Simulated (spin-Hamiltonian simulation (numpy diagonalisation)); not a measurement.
# A carbon triplet: resonance fields against angle

Each point is a computed resonance of a carbon centre with spin 1 at 9.5 GHz for one direction of the field in the zy plane; larger points absorb more strongly. Spin S = 1; g = 2.0038; D = −3740 MHz. Nuclei are left out.

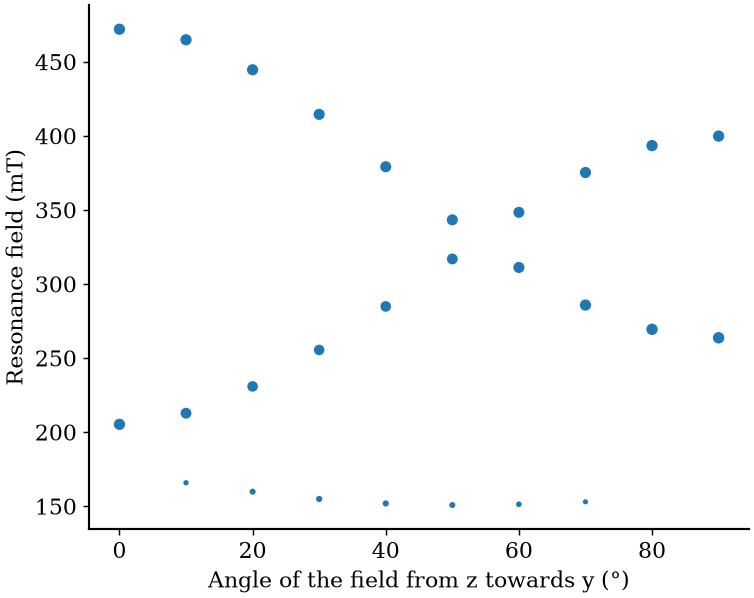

A spin of 1 has two allowed transitions in a strong field; where the zero-field splitting mixes the levels, further weak ones appear. With the field along z the lines run from 205.4 to 472.1 mT.
